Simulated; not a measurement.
# Geometry relaxation of SiH₃O

The run: geometry relaxation of SiH₃O, multiplicity 2. Method and program: B3LYP/def2-SVP, UKS.

Figures and captions count atoms from 1; the log counts them from 0 in places.

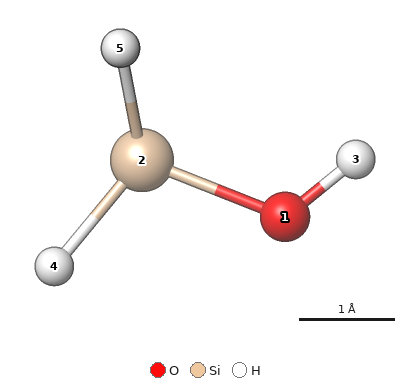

Fig. 1: The structure as given in the input (ball-and-stick view, seen at a tilt; atoms are numbered from 1 in the order of the input). Bond lengths as drawn: H–O 0.96 Å, H–Si 1.47 to 1.48 Å and O–Si 1.63 Å.

## Input file
```yaml
basis:
  gaussian:
    orbitals: def2-SVP
crystal:
  periodic: [false, false, false]
  atoms:
    - {symbol: O, position_ang: [-0.853500, -0.209200, -0.924100]}
    - {symbol: Si, position_ang: [0.378300, -0.009300, 0.123900]}
    - {symbol: H, position_ang: [-1.714200, 0.150200, -0.705600]}
    - {symbol: H, position_ang: [1.595600, -0.458500, -0.575800]}
    - {symbol: H, position_ang: [0.455100, 1.385600, 0.617600]}
magnetization:
  spin_polarized: true
  initial_magnetization: 1
hamiltonian:
  xc: {name: B3LYP}
relax: {}
```

Machine: 1 thread of Arm Neoverse V1, 24 GiB of memory available, shared host.

Run as:
```bash
dft run run.yaml --threads 1 --pin off --max-ram 3480MiB --events-out events.jsonl --progress --plain --runs-dir runs
```

## What the program printed
```
The last accepted step is kept in runs//last_step.txt (removed where the run ends without a failure and the disk answers)
Functional definition: B3LYP
  name "B3LYP"
  parameter a0 = 0.2
  parameter ax = 0.72
  parameter ac = 0.81
  exchange = (1 - a0 - ax)*slater_x + ax*b88_x + a0*exact_x
  correlation = (1 - ac)*vwn_rpa_c + ac*lyp_c
477 factors; integrals over basis functions are off by at most 3.6e-4 eV
mean field evaluation 1: about -9965.1049 eV, gradient 3.4e1 eV
mean field evaluation 2: about -9952.0536 eV, gradient 6.6e1 eV
mean field evaluation 4: about -9969.2219 eV, gradient 8.6e-1 eV
mean field evaluation 8: about -9969.2245 eV, gradient 1.2e-2 eV
mean field -9969.22451876 eV, -366.3622436813 hartree, gradient 3.0e-5 eV, S^2 0.751234; 0 other end points of the search recorded, 0 dependent functions left out
the calculation of the forces begins
reference -9969.22471042 eV, -366.3622507246 hartree; 13, 12 occupied and 34, 35 virtual orbitals, 477 factors
relax step   1: F+E_penalty+E_count = -9969.22451876 eV  Δ(F+E_penalty+E_count) = +0.000e0 eV  max|allowed force component| = 1.139e0 eV/Å  Δτ_max = 0.0000 Å  (23 SCF iters, accepted)
these checks for a lower state are left out or cut short: starts, cluster_reference, orbital_swaps, neighbouring_geometries, increment
477 factors; integrals over basis functions are off by at most 3.6e-4 eV
mean field evaluation 16: about -9969.2668 eV, gradient 2.8e-2 eV
mean field -9969.26498903 eV, -366.3637309363 hartree, gradient 2.2e-5 eV, S^2 0.751288; 0 other end points of the search recorded, 0 dependent functions left out
the calculation of the forces begins
reference -9969.26518084 eV, -366.3637379850 hartree; 13, 12 occupied and 34, 35 virtual orbitals, 477 factors
relax step   2: F+E_penalty+E_count = -9969.26498903 eV  Δ(F+E_penalty+E_count) = -4.047e-2 eV  max|allowed force component| = 5.610e-1 eV/Å  Δτ_max = 0.0456 Å  (24 SCF iters, accepted)
these checks for a lower state are left out or cut short: starts, cluster_reference, orbital_swaps, neighbouring_geometries, increment
477 factors; integrals over basis functions are off by at most 3.7e-4 eV
mean field -9969.27663011 eV, -366.3641587380 hartree, gradient 1.9e-5 eV, S^2 0.751293; 0 other end points of the search recorded, 0 dependent functions left out
the calculation of the forces begins
reference -9969.27682257 eV, -366.3641658109 hartree; 13, 12 occupied and 34, 35 virtual orbitals, 477 factors
relax step   3: F+E_penalty+E_count = -9969.27663011 eV  Δ(F+E_penalty+E_count) = -1.164e-2 eV  max|allowed force component| = 1.519e-1 eV/Å  Δτ_max = 0.0240 Å  (24 SCF iters, accepted)
these checks for a lower state are left out or cut short: starts, cluster_reference, orbital_swaps, neighbouring_geometries, increment
477 factors; integrals over basis functions are off by at most 3.6e-4 eV
mean field -9969.27762919 eV, -366.3641954537 hartree, gradient 1.4e-5 eV, S^2 0.751299; 0 other end points of the search recorded, 0 dependent functions left out
the calculation of the forces begins
reference -9969.27782147 eV, -366.3642025200 hartree; 13, 12 occupied and 34, 35 virtual orbitals, 477 factors
relax step   4: F+E_penalty+E_count = -9969.27762919 eV  Δ(F+E_penalty+E_count) = -9.991e-4 eV  max|allowed force component| = 6.671e-2 eV/Å  Δτ_max = 0.0103 Å  (24 SCF iters, accepted)
these checks for a lower state are left out or cut short: starts, cluster_reference, orbital_swaps, neighbouring_geometries, increment
477 factors; integrals over basis functions are off by at most 3.6e-4 eV
mean field evaluation 32: about -9969.2782 eV, gradient 9.9e-3 eV
mean field -9969.27816987 eV, -366.3642153233 hartree, gradient 1.2e-5 eV, S^2 0.751298; 0 other end points of the search recorded, 0 dependent functions left out
the calculation of the forces begins
reference -9969.27836208 eV, -366.3642223868 hartree; 13, 12 occupied and 34, 35 virtual orbitals, 477 factors
relax step   5: F+E_penalty+E_count = -9969.27816987 eV  Δ(F+E_penalty+E_count) = -5.407e-4 eV  max|allowed force component| = 4.819e-2 eV/Å  Δτ_max = 0.0088 Å  (24 SCF iters, accepted)
these checks for a lower state are left out or cut short: starts, cluster_reference, orbital_swaps, neighbouring_geometries, increment
477 factors; integrals over basis functions are off by at most 3.6e-4 eV
mean field -9969.27844845 eV, -366.3642255609 hartree, gradient 9.6e-6 eV, S^2 0.751297; 0 other end points of the search recorded, 0 dependent functions left out
the calculation of the forces begins
reference -9969.27864070 eV, -366.3642326259 hartree; 13, 12 occupied and 34, 35 virtual orbitals, 477 factors
relax step   6: F+E_penalty+E_count = -9969.27844845 eV  Δ(F+E_penalty+E_count) = -2.786e-4 eV  max|allowed force component| = 4.704e-2 eV/Å  Δτ_max = 0.0096 Å  (23 SCF iters, accepted)
these checks for a lower state are left out or cut short: starts, cluster_reference, orbital_swaps, neighbouring_geometries, increment
477 factors; integrals over basis functions are off by at most 3.6e-4 eV
mean field -9969.27851748 eV, -366.3642280978 hartree, gradient 8.4e-5 eV, S^2 0.751294; 0 other end points of the search recorded, 0 dependent functions left out
the calculation of the forces begins
reference -9969.27870976 eV, -366.3642351639 hartree; 13, 12 occupied and 34, 35 virtual orbitals, 477 factors
relax step   7: F+E_penalty+E_count = -9969.27851748 eV  Δ(F+E_penalty+E_count) = -6.903e-5 eV  max|allowed force component| = 1.570e-2 eV/Å  Δτ_max = 0.0033 Å  (19 SCF iters, accepted)
these checks for a lower state are left out or cut short: starts, cluster_reference, orbital_swaps, neighbouring_geometries, increment
477 factors; integrals over basis functions are off by at most 3.6e-4 eV
mean field -9969.27854540 eV, -366.3642291238 hartree, gradient 6.2e-5 eV, S^2 0.751295; 0 other end points of the search recorded, 0 dependent functions left out
the calculation of the forces begins
reference -9969.27873764 eV, -366.3642361886 hartree; 13, 12 occupied and 34, 35 virtual orbitals, 477 factors
relax step   8: F+E_penalty+E_count = -9969.27854540 eV  Δ(F+E_penalty+E_count) = -2.792e-5 eV  max|allowed force component| = 1.749e-3 eV/Å  Δτ_max = 0.0018 Å  (19 SCF iters, accepted)
```

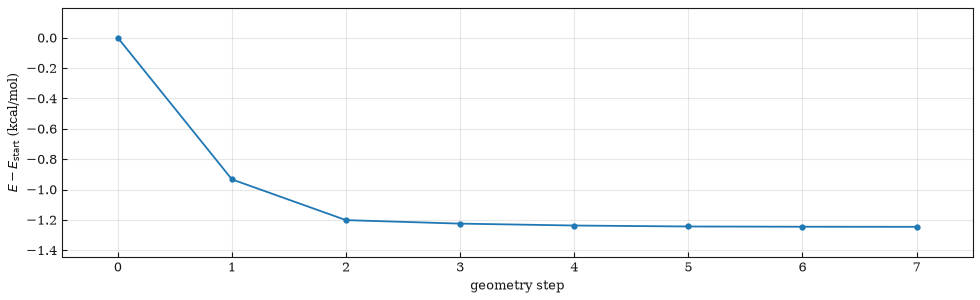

Fig. 2: Progress of the relaxation, step by step (the first geometry is step 0 here and step 1 in the log).

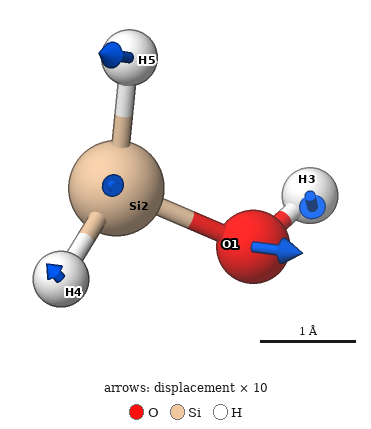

Fig. 3: The starting structure with the displacements as blue arrows, magnified 10 times (ball-and-stick view, seen at a tilt). The two geometries are laid on each other by the best rigid fit. The atom that moves furthest after the best rigid fit is O1 (0.060 Å). By element the largest moves are O 0.060 Å, H 0.056 Å, Si 0.031 Å. Distances before and after: O1–Si2 1.630 → 1.676 Å, Si2–H5 1.482 → 1.506 Å, Si2–H4 1.474 → 1.494 Å, O1–H3 0.958 → 0.965 Å. Among the angles that change: H4–Si2–H5 113.7° → 109.7°, Si2–O1–H3 119.1° → 116.7°. The energy falls by 1.25 kcal/mol in 7 geometry steps. The largest force component goes from 1.1 to 0.0017 eV/Å. (Atoms are counted from 1 in the order of the input.)

```
477 factors; integrals over basis functions are off by at most 3.6e-4 eV
mean field -9969.27854540 eV, -366.3642291238 hartree, gradient 6.2e-5 eV, S^2 0.751295; 1 other end points of the search recorded, 0 dependent functions left out
the calculation of the forces begins
reference -9969.27873764 eV, -366.3642361886 hartree; 13, 12 occupied and 34, 35 virtual orbitals, 477 factors
Total energy: -9969.27873764 eV, -366.3642361886 hartree
Atom 0 at    -0.871329    -0.181736    -0.974329 Å, force     0.000188    -0.001150    -0.000123 eV/Å
Atom 1 at     0.363921    -0.022068     0.147740 Å, force    -0.000168     0.001749    -0.000085 eV/Å
Atom 2 at    -1.748937     0.108986    -0.697247 Å, force    -0.000065     0.000385    -0.000015 eV/Å
Atom 3 at     1.609011    -0.447208    -0.559411 Å, force    -0.000194    -0.000069    -0.000125 eV/Å
Atom 4 at     0.508634     1.400826     0.619247 Å, force     0.000239    -0.000916     0.000348 eV/Å
Dipole moment:    -0.217744     0.100030     0.171644 e Å
```

## Trajectory as extended XYZ (Å, eV, eV/Å), 8 frames, from step=1 to step=8
```
5
Properties=species:S:1:pos:R:3:forces:R:3 step=1 energy=-9969.22452
O    -0.8535   -0.2092   -0.9241   -0.8159  -0.2398  -1.0716
Si    0.3783   -0.0093    0.1239    0.6299  -0.2926   1.1394
H    -1.7142    0.1502   -0.7056   -0.2898   0.0874   0.0757
H     1.5956   -0.4585   -0.5758    0.3209   0.0370  -0.1780
H     0.4551    1.3856    0.6176    0.1549   0.4080   0.0345
5
Properties=species:S:1:pos:R:3:forces:R:3 step=2 energy=-9969.26499
O    -0.8626   -0.1955   -0.9416   -0.5390  -0.1392  -0.5610
Si    0.3607   -0.0372    0.1537    0.4943   0.1134   0.4478
H    -1.7386    0.1331   -0.7131   -0.0452   0.0129   0.0446
H     1.6032   -0.4286   -0.5673    0.0860  -0.0862  -0.0296
H     0.4987    1.3870    0.6043    0.0040   0.0989   0.0982
5
Properties=species:S:1:pos:R:3:forces:R:3 step=3 energy=-9969.27663
O    -0.8754   -0.1951   -0.9543   -0.0533  -0.0256  -0.1519
Si    0.3686   -0.0255    0.1489    0.0694   0.0536   0.1151
H    -1.7545    0.1216   -0.7146    0.0357   0.0039   0.0597
H     1.6152   -0.4431   -0.5659   -0.0500   0.0119   0.0034
H     0.5074    1.4009    0.6218   -0.0019  -0.0438  -0.0262
5
Properties=species:S:1:pos:R:3:forces:R:3 step=4 energy=-9969.27763
O    -0.8731   -0.1877   -0.9610   -0.0037  -0.0227  -0.0667
Si    0.3676   -0.0245    0.1523   -0.0132   0.0400   0.0127
H    -1.7552    0.1136   -0.7115    0.0355   0.0054   0.0495
H     1.6106   -0.4435   -0.5644   -0.0168  -0.0032   0.0057
H     0.5113    1.4009    0.6206   -0.0018  -0.0195  -0.0011
5
Properties=species:S:1:pos:R:3:forces:R:3 step=5 energy=-9969.27817
O    -0.8710   -0.1824   -0.9677    0.0130  -0.0124  -0.0160
Si    0.3665   -0.0217    0.1521   -0.0482   0.0044  -0.0263
H    -1.7535    0.1075   -0.7064    0.0222   0.0060   0.0315
H     1.6069   -0.4461   -0.5629    0.0110  -0.0035   0.0044
H     0.5124    1.4015    0.6209    0.0020   0.0056   0.0064
5
Properties=species:S:1:pos:R:3:forces:R:3 step=6 energy=-9969.27845
O    -0.8714   -0.1826   -0.9734    0.0006   0.0028   0.0105
Si    0.3635   -0.0216    0.1495    0.0288  -0.0390  -0.0470
H    -1.7491    0.1100   -0.6982    0.0050  -0.0015   0.0000
H     1.6100   -0.4471   -0.5607   -0.0359   0.0116   0.0261
H     0.5083    1.4001    0.6188    0.0015   0.0260   0.0105
5
Properties=species:S:1:pos:R:3:forces:R:3 step=7 energy=-9969.27852
O    -0.8725   -0.1830   -0.9739    0.0100   0.0028  -0.0043
Si    0.3644   -0.0217    0.1463   -0.0081  -0.0047   0.0157
H    -1.7495    0.1100   -0.6975    0.0014  -0.0001   0.0025
H     1.6103   -0.4472   -0.5588   -0.0031   0.0021  -0.0077
H     0.5085    1.4006    0.6198   -0.0003   0.0000  -0.0062
5
Properties=species:S:1:pos:R:3:forces:R:3 step=8 energy=-9969.27854
O    -0.8713   -0.1817   -0.9743    0.0002  -0.0011  -0.0001
Si    0.3639   -0.0221    0.1477   -0.0002   0.0017  -0.0001
H    -1.7489    0.1090   -0.6972   -0.0001   0.0004   0.0000
H     1.6090   -0.4472   -0.5594   -0.0002  -0.0001  -0.0001
H     0.5086    1.4008    0.6192    0.0002  -0.0009   0.0003
```

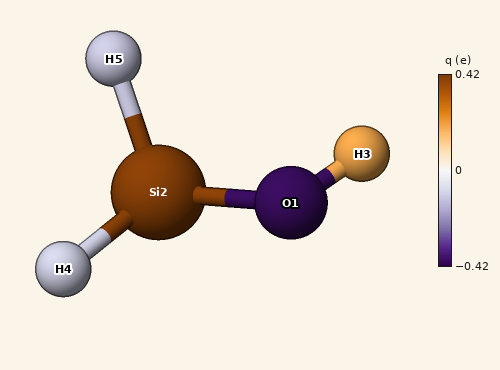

Fig. 4: Mulliken charges, as the colour of each atom (ball-and-stick view, seen at a tilt; atoms are numbered from 1 in the order of the input). By element: O −0.39, Si +0.40 and H −0.11 to +0.19 e.

## Results in brief

| quantity | value |
| --- | --- |
| outcome | converged |
| total energy | −366.364236 hartree |
| basis functions | 47 |
| largest force | 0.002 eV/Å |
| ⟨S²⟩ | 0.751 |
| SCF solution under orbital rotations | stable |
| dipole moment | 1.42 D |
| wall time | 12 s |
| peak memory | 0.11 GiB |
